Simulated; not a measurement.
C$_{3}$H$_{8}$OSi (SMILES C=COC[SiH3])

Input file:

```
crystal:
  periodic: [false, false, false]
  atoms:
    - {symbol: C, position_ang: [-1.840162, 1.478095, 0.044917]}
    - {symbol: C, position_ang: [-1.740342, 0.188344, 0.348405]}
    - {symbol: O, position_ang: [-0.643983, -0.593086, 0.296039]}
    - {symbol: C, position_ang: [0.557737, 0.021603, -0.133209]}
    - {symbol: Si, position_ang: [1.931990, -1.273006, -0.114738]}
    - {symbol: H, position_ang: [-2.802510, 1.960415, 0.142619]}
    - {symbol: H, position_ang: [-1.007803, 2.077529, -0.296710]}
    - {symbol: H, position_ang: [-2.592831, -0.389611, 0.689148]}
    - {symbol: H, position_ang: [0.435724, 0.435317, -1.143605]}
    - {symbol: H, position_ang: [0.814676, 0.860870, 0.527547]}
    - {symbol: H, position_ang: [3.184483, -0.611118, -0.567895]}
    - {symbol: H, position_ang: [1.601237, -2.388220, -1.037192]}
    - {symbol: H, position_ang: [2.122284, -1.801833, 1.259373]}
basis:
  gaussian: {orbitals: def2-TZVPP}
hamiltonian: {xc: pbe0, dispersion: d4}
output: {orbitals: {seedname: orbitals}}
```

Command:

```sh
dft run in.yaml --threads 4 --pin off --events-out ev --progress --plain --max-ram 10444MiB
```

Geometry: PBE0-D4/def2-TZVP.

Level of theory: RKS PBE0-D4/def2-TZVPP.

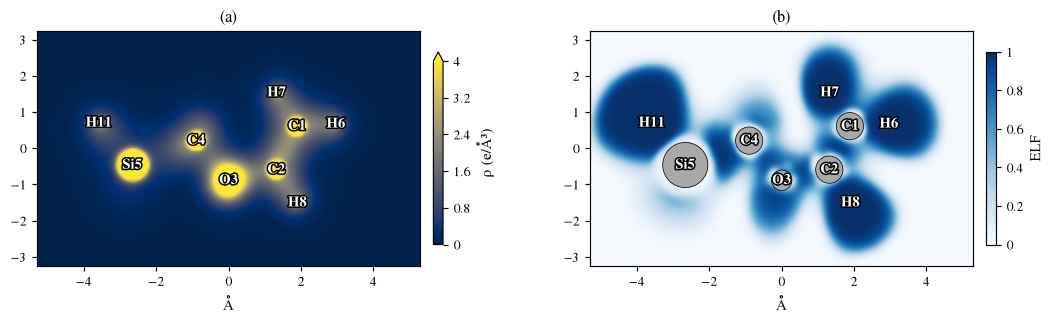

Figure 1. (a) total electron density; (b) ELF on the plane of atoms C2, O3 and C4. Grey discs cover the atomic cores in the ELF map.

> Read the bonding off the picture.

The plane passes through C, O, Si and H nuclei.
C–C (1.33 Å): ρ is about 2.4 e/Å³ halfway; the ELF peaks at about 0.95 between the atoms (a multiple bond).
C–O (1.35 Å): the density is about 2.4 e/Å³ at the midpoint, with its minimum of 2 e/Å³ about 0.5 Å from C; the ELF peaks at about 0.90 between the atoms: a polar covalent bond.
C–Si (1.89 Å): ρ is about 0.97 e/Å³ halfway; the ELF peaks at about 1 between the atoms, as expected for localised, covalent bonding.
C–H (1.08 Å): ρ is about 2 e/Å³ halfway; the ELF climbs to about 1 towards the hydrogen, as it does in any bond to H: a covalent bond by its length.
C–O (1.42 Å): the density is about 2 e/Å³ at the midpoint, with its minimum of 1.7 e/Å³ about 0.5 Å from C; the ELF peaks at about 0.90 between the atoms: a polar covalent bond.
The ELF also peaks beside O3, away from the bonds: lone-pair regions.

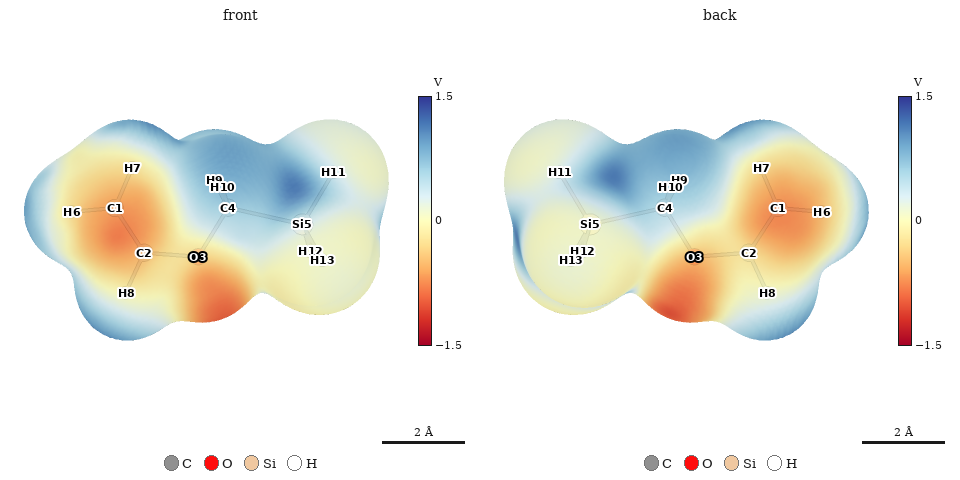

Figure 2. The electrostatic potential painted on the density surface at 0.002 e/bohr³, seen from the front and from behind; the colour scale runs from red (negative) to blue (positive).

> Describe the electrostatic potential map.

The most negative region (about −1.0 V, or −23 kcal/mol for a unit charge) lies over O3, the most positive (about +1.1 V, or +25 kcal/mol for a unit charge) over Si5.

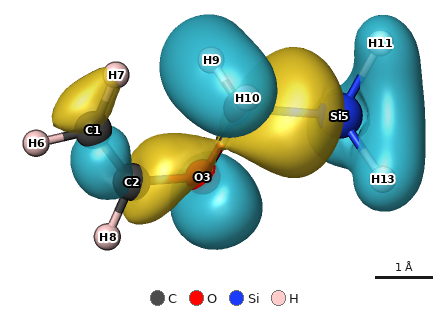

Figure 3. The HOMO−1 at ±0.08 Å⁻³ᐟ² (yellow and cyan are the two phases), seen at a tilt.

> Where does this orbital lie, and at what energy?

By Hirshfeld shares it lies mainly on C4 (about 30 %), O3 (about 20 %) and Si5 (about 20 %). Its energy is −8.94 eV.

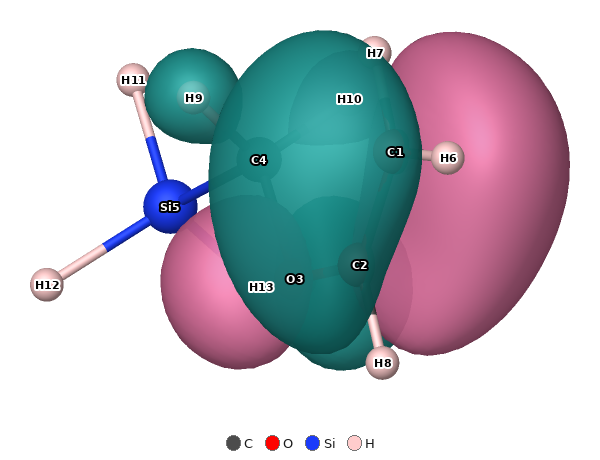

Figure 4. The HOMO at ±0.08 Å⁻³ᐟ² (teal and pink are the two phases), seen at an oblique angle.

> Where does this orbital lie, and at what energy?

By Hirshfeld shares it lies mainly on C1 (about 40 %), C2 (about 25 %) and O3 (about 25 %). Its energy is −6.84 eV.

The PBE0-D4/def2-TZVPP single point behind this (13 atoms in its input) took 4.8 s of wall time on 4 threads of Arm Neoverse V2. The host was shared, so the time is rough. The program was a development build.
